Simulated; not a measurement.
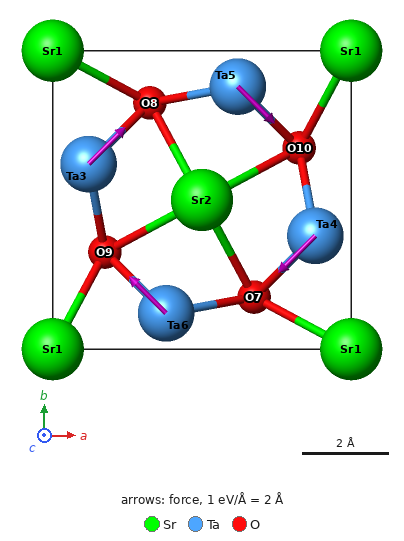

Starting geometry of a crystal of SrTa₂O₂ (a generated structure, set up in P4/mbm) (coarse preliminary run) with the computed forces as purple arrows. Style: ball-and-stick. Shown: the cell of the calculation, along the c axis.

Level of theory: DFT PBE, scalar-relativistic, plane waves, PAW.

Input file:
```yaml
crystal:
  lattice:
    - [6.97882659, 0.0, 0.0]
    - [0.0, 6.97882659, 0.0]
    - [0.0, 0.0, 3.47387669]
  atoms:
    - { symbol: Sr, position: [0.0, 0.0, 0.0] }
    - { symbol: Sr, position: [0.5, 0.5, 0.0] }
    - { symbol: Ta, position: [0.1201405, 0.6201405, 0.0] }
    - { symbol: Ta, position: [0.8798595, 0.3798595, 0.0] }
    - { symbol: Ta, position: [0.6201405, 0.8798595, 0.0] }
    - { symbol: Ta, position: [0.3798595, 0.1201405, 0.0] }
    - { symbol: O, position: [0.6746062, 0.1746062, 0.5] }
    - { symbol: O, position: [0.3253938, 0.8253938, 0.5] }
    - { symbol: O, position: [0.1746062, 0.3253938, 0.5] }
    - { symbol: O, position: [0.8253938, 0.6746062, 0.5] }
basis:
  ecutwfc: 420
kpoints:
  mp_grid: { grid: [4, 4, 6] }
hamiltonian:
  xc: pbe
scf:
  occupations: { method: gaussian, width: 0.1 }
  lower_state_search: "off"
output:
  forces: true
  stress: true
  eigenvalues: true
relax:
  adjacent_minimum: "off"
  f_tol: 0.04
  max_steps: 70
  cell: { stress_tol: 0.4 }
```

Run as
```bash
dft run input.yaml --threads 1 --pin off --max-ram 2560MiB --backend cpu --events-out ev --progress --plain --runs-dir out
```

Is this structure relaxed? If not, where do the atoms go?

Answer. It isn't relaxed: the largest force vector, on Ta atoms, is 0.62 eV/Å. The final displacements have little in common with the starting forces (cosine between the two patterns −0.04). The largest moves relative to the cell, 1.70 Å, are those of O7, O8, O9 and O10. O9 goes along [1 −1 0]. Largest moves by element: O 1.70 Å, Ta 0.09 Å. Sr stays in place. The volume changes by +43.8 %, with a = b 6.979 → 8.316 Å (+19.2 %), c 3.474 → 3.518 Å (+1.3 %). Among the contacts that change: Ta3–O10 2.719 → 4.353 Å, Ta3–O8 2.668 → 1.933 Å, Sr1–Ta3 2.780 → 3.354 Å, Sr1–O10 3.108 → 3.522 Å. Near contacts open: Ta3–O10 (2.72 → 4.35 Å), Ta3–O9 (2.72 → 4.35 Å), Ta4–O10 (2.72 → 4.35 Å), Ta4–O9 (2.72 → 4.35 Å). Bond angles that change, for instance: O10–Ta5–O10 81.2° → 131.1°, Ta5–O10–Ta5 81.2° → 131.1°, Ta6–Ta5–O10 139.4° → 114.5°. The space group stays P4/mbm (No. 127). Over 17 accepted moves (19 points after the start) the energy falls by 1453 meV per atom. The largest force component goes from 0.44 to 0.017 eV/Å. Pressure: −0.97 GPa at the start and 0.16 GPa at the end. The SCF was repeated twice at an unchanged geometry on a basis and grid sized afresh for the cell, which shifted the energy by 52.2 meV per atom at most.

Timing: the PBE cell relaxation behind this (10 atoms in its input) took 9 min of wall time on one thread of Intel Xeon at 2.7 GHz, with a peak memory of 0.64 GiB. The host was shared with other jobs. The program was a development build.
